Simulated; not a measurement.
**GaAs4: one candidate of a structure search**

Aim: relax a trial structure of GaAs4 and see where it ends.

Computed with an electronic-structure code (DFT PBE, scalar-relativistic, plane waves, PAW, unless a step's input says otherwise).

## (1) Starting point

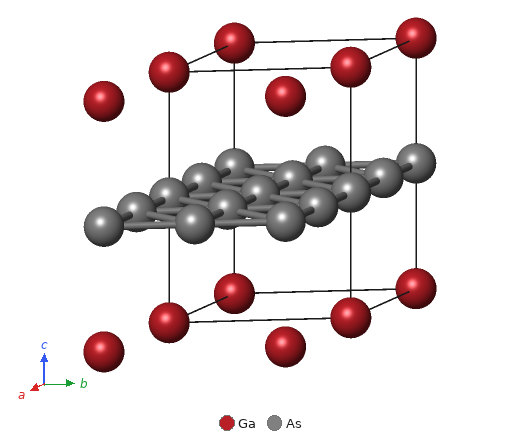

The starting structure, seen slightly off an axis (gallium red, arsenic grey). 2×1×1 cells are drawn. Atoms on the faces are drawn again on the opposite ones.

Structure file:

```cif
data_structure
_symmetry_space_group_name_H-M 'P 1'
_symmetry_Int_Tables_number 1
_cell_length_a 4.8197
_cell_length_b 4.8197
_cell_length_c 6.6575
_cell_angle_alpha 90.000
_cell_angle_beta 90.000
_cell_angle_gamma 120.000
_cell_volume 133.93
loop_
_atom_site_label
_atom_site_type_symbol
_atom_site_fract_x
_atom_site_fract_y
_atom_site_fract_z
_atom_site_occupancy
Ga1 Ga 0.00000 0.00000 0.00000 1
As1 As 0.50000 0.00000 0.50000 1
As2 As 0.00000 0.50000 0.50000 1
As3 As 0.50000 0.50000 0.50000 1
As4 As 0.00000 0.00000 0.50000 1
```

The cell is invented: random cell by space group and Wyckoff sites (P6/mmm, No. 191). The dimensions are guesses.

## (2) The guess as it stands, on a coarse mesh

File input.yaml:

```yaml
crystal:
  lattice:
    - [4.81965122, 0.0, 0.0]
    - [-2.40982561, 4.17394039, 0.0]
    - [0.0, 0.0, 6.65754085]
  atoms:
    - { symbol: Ga, position: [0.0, 0.0, 0.0] }
    - { symbol: As, position: [0.5, 0.0, 0.5] }
    - { symbol: As, position: [0.0, 0.5, 0.5] }
    - { symbol: As, position: [0.5, 0.5, 0.5] }
    - { symbol: As, position: [0.0, 0.0, 0.5] }
basis:
  ecutwfc: 420
kpoints:
  mp_grid: { grid: [6, 6, 4] }
hamiltonian:
  xc: pbe
scf:
  occupations: { method: gaussian, width: 0.1 }
  lower_state_search: "off"
output:
  forces: true
  stress: true
  eigenvalues: true
```

Started as:

```console
$ dft run input.yaml --threads 1 --pin off --max-ram 2560MiB --backend cpu --events-out ev --progress --plain --runs-dir out
```

Log, shortened:

```text
Warning: RAYON_NUM_THREADS=1 ignored (pool sized by the plan → 1); use --threads N
[...]
Pseudopotentials: kind: paw
Pseudopotential: Ga, paw, valence charge 13, recommended cutoff 420 eV (normal), Ga.paw
Pseudopotential: As, paw, valence charge 15, recommended cutoff 420 eV (normal), As.paw
Functional definition: PBE
[...]
Crystal: 5 atoms, lattice volume = 133.929 Å³
Basis set: ecut = 420 eV, 2579 PW (Γ), exchange–correlation on 72×72×90 points (8 copies of the dense FFT grid, shifted against one another)
Bands: 44, of which v1, the nominal top of the filled ones, is band 37 counted from 1 (36 counted from 0)
Symmetry: 24 space group operations
Space group: P6/mmm (ITA 191), of the structure as read, at distance tolerance 5.1e-5 Å
[...]
SCF converged after 9 iterations
Free energy (F): -23199.793284 eV
[...]
E sigma→0 (E₀):  -23199.778359 eV
Entropy (-TS):   -0.029849 eV (-5.970 meV/atom)
Fermi energy:    7.778694 eV
[...]
--- Forces (eV/Å), atoms counted from 1 ---
  atom   1  Ga     0.00000000     0.00000000     0.00000000
  atom   2  As    -0.00000000    -0.00000000     0.00000000
  atom   3  As     0.00000000     0.00000000     0.00000000
  atom   4  As    -0.00000000     0.00000000     0.00000000
  atom   5  As    -0.00000000     0.00000000     0.00000000
[...]
--- Stress (GPa, compression-positive) ---
       38.481926      -0.000000       0.000000
       -0.000000      38.481926       0.000000
        0.000000       0.000000      -4.965538
  P = ⅓ Tr σ = 23.9994 GPa (239.994 kbar)
--- Band table (eV; the first three rows and the last of 21) ---
[...]
```

Run time: 14 s. Hardware: 1 thread of Intel Xeon at 2.50GHz (Skylake/Cascade Lake), shared host; peak memory 0.45 GiB.

Read-out: pressure 24.0 GPa, largest force 0.00 eV/Å, gap on this mesh none (metal). A cheap, loose relaxation comes first.

[end of part 1 of 3]
